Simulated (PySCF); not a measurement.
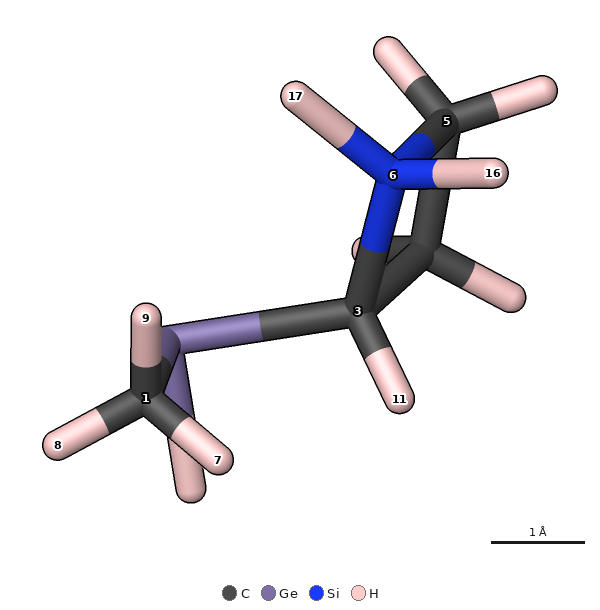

**Figure 1.** The input geometry (stick view, seen at a tilt; atoms are numbered from 1 in the order of the input). Sticks mark near contacts. Bond lengths as drawn: C–C 1.54 Å, C–Ge 2.06 to 2.11 Å, C–H 1.09 to 1.10 Å, C–Si 1.88 to 1.91 Å, Ge–H 1.70 Å and H–Si 1.48 to 1.49 Å.

# Run report: C4H11GeSi (charge −1), NMR shielding calculation

C4H11GeSi, charge −1, computed with GIAO LC-wPBE/pcSseg-1 NMR shielding, non-relativistic, IEF-PCM dimethylsulfoxide (PySCF 2.14.0).

The geometry comes from this level: GFN2-xTB. Figures and captions count atoms from 1; the log counts them from 0 in places.

The input
```
{"job": {"kind": "nmr", "xc": "LC-wPBE", "basis": "pcSseg-1", "solvent": "dimethylsulfoxide", "pop": false}, "charge": -1, "multiplicity": 1}
C      2.601184    -0.345400     0.811199
Ge     1.334373    -1.335878    -0.475825
C     -0.001566     0.298114    -0.511259
C     -1.313272     0.030847    -1.280458
C     -2.300560    -0.059601    -0.103850
Si    -0.940031     0.529707     1.096010
H      2.754217     0.699175     0.545149
H      3.584555    -0.818210     0.857947
H      2.191145    -0.363266     1.824906
H      2.170042    -0.761838    -1.844974
H      0.536762     1.170775    -0.883429
H     -1.274021    -0.885905    -1.878593
H     -1.579182     0.850202    -1.958554
H     -3.180289     0.576210    -0.221567
H     -2.654366    -1.076681     0.065691
H     -1.230142     1.860179     1.692064
H     -0.748807    -0.350003     2.265428
```

The first line tells a small driver script what to run in PySCF; the rest is the geometry in Å.

Run on 1 CPU thread, shared host.

Run as:
```bash
OMP_NUM_THREADS=1 python <driver script> task.json out
```

What the program printed
```
coarse grid: 61744 points
cycle   1  E = -2524.8210235104  dE = -3.784e-01  |g| = 8.825e-01  |ddm| = 3.725e+00
cycle   2  E = -2524.8542206631  dE = -3.320e-02  |g| = 6.743e-01  |ddm| = 8.589e-01
cycle   3  E = -2524.8949378131  dE = -4.072e-02  |g| = 8.705e-02  |ddm| = 3.763e-01
cycle   4  E = -2524.8961576409  dE = -1.220e-03  |g| = 2.146e-02  |ddm| = 1.433e-01
cycle   5  E = -2524.8963013597  dE = -1.437e-04  |g| = 8.320e-03  |ddm| = 5.615e-02
cycle   6  E = -2524.8963331064  dE = -3.175e-05  |g| = 2.024e-03  |ddm| = 2.926e-02
cycle   7  E = -2524.8963375381  dE = -4.432e-06  |g| = 7.724e-04  |ddm| = 1.451e-02
final grid: 128888 points
cycle   8  E = -2524.8963385669  dE = -4.544e-07  |g| = 7.142e-04  |ddm| = 4.062e-03
cycle   9  E = -2524.8963386966  dE = -1.297e-07  |g| = 6.151e-04  |ddm| = 2.199e-03
cycle  10  E = -2524.8963387985  dE = -1.018e-07  |g| = 1.052e-04  |ddm| = 6.328e-04
cycle  11  E = -2524.8963388156  dE = -1.715e-08  |g| = 5.684e-05  |ddm| = 9.729e-04
cycle  12  E = -2524.8963388173  dE = -1.728e-09  |g| = 1.039e-05  |ddm| = 2.979e-04
cycle  13  E = -2524.8963388174  dE = -7.367e-11  |g| = 4.580e-06  |ddm| = 4.709e-05
```

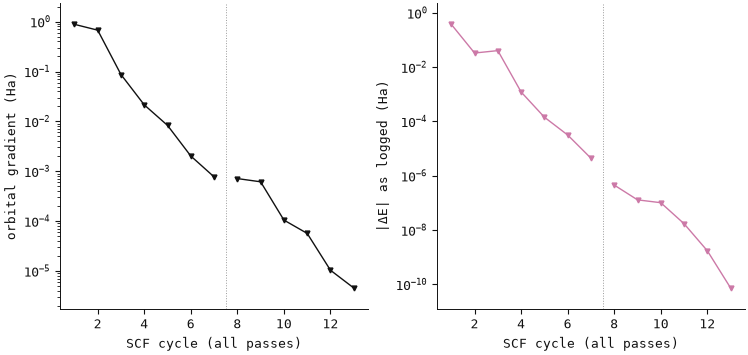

**Figure 2.** Convergence of the self-consistent field: orbital gradient and size of the energy change against the SCF cycle. The dotted line marks the change from a coarse to the final integration grid. The first 7 cycles use a coarse grid, the final grid takes over at cycle 8, and the field converges after 13 cycles in all.

```
converged SCF energy = -2524.8963388174

GIAO shielding tensors (ppm)
atom      isotropic    diamagn.    paramagn.     s11        s22        s33       span
  0 C      191.714     247.963     -56.249    179.523    194.791    200.828     21.306
  1 Ge    1535.257    2753.323   -1218.066   1424.533   1537.904   1643.336    218.803
  2 C      178.616     250.706     -72.090    148.627    167.907    219.314     70.686
  3 C      165.011     247.915     -82.904    148.921    161.299    184.813     35.892
  4 C      186.531     254.306     -67.775    166.857    183.047    209.689     42.832
  5 Si     386.327     879.059    -492.732    328.370    382.482    448.129    119.760
  6 H       31.794      31.526       0.268     26.545     29.995     38.840     12.296
  7 H       32.187      29.710       2.477     27.087     28.432     41.040     13.953
  8 H       32.222      31.070       1.152     27.522     30.790     38.354     10.831
  9 H       28.124      30.578      -2.454     22.871     25.519     35.981     13.110
 10 H       30.211      33.484      -3.273     24.955     30.580     35.096     10.142
 11 H       29.875      31.437      -1.562     24.809     29.438     35.378     10.569
 12 H       29.324      31.217      -1.893     25.118     27.441     35.414     10.296
 13 H       30.573      30.086       0.487     26.350     27.192     38.175     11.825
 14 H       30.429      30.680      -0.251     26.436     28.076     36.777     10.341
 15 H       27.037      29.505      -2.468     24.000     24.925     32.187      8.187
 16 H       27.522      29.808      -2.286     24.330     26.271     31.964      7.633
```

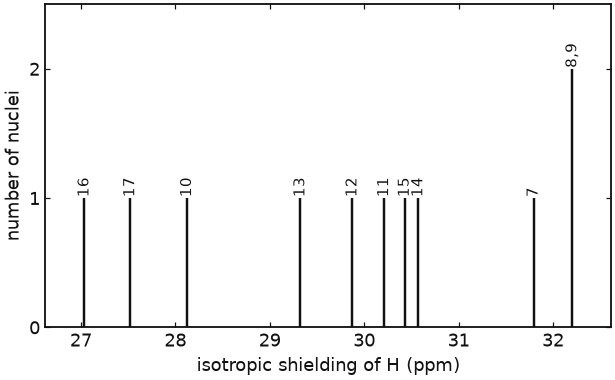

**Figure 3.** Isotropic shieldings of the hydrogen nuclei in this fixed geometry, labelled by atom number; shielding grows to the right, so chemical shift grows to the left. The least shielded is H16 (27.0 ppm), the most shielded H9 (32.2 ppm).

Summary

- outcome: converged
- total energy: −2524.896339 hartree
- HOMO: −7.08 eV
- LUMO: 2.99 eV
- isotropic shielding, C: 165.0 to 191.7 ppm
- isotropic shielding, Ge: 1535.3 ppm
- isotropic shielding, Si: 386.3 ppm
- isotropic shielding, H: 27.0 to 32.2 ppm
- wall time: 33 s
- peak memory: 0.99 GiB

Spin–orbit coupling is left out, which matters for the heavy atoms.

Hardware used: one thread of Intel Xeon Platinum 8488C. The machine was shared with other jobs.
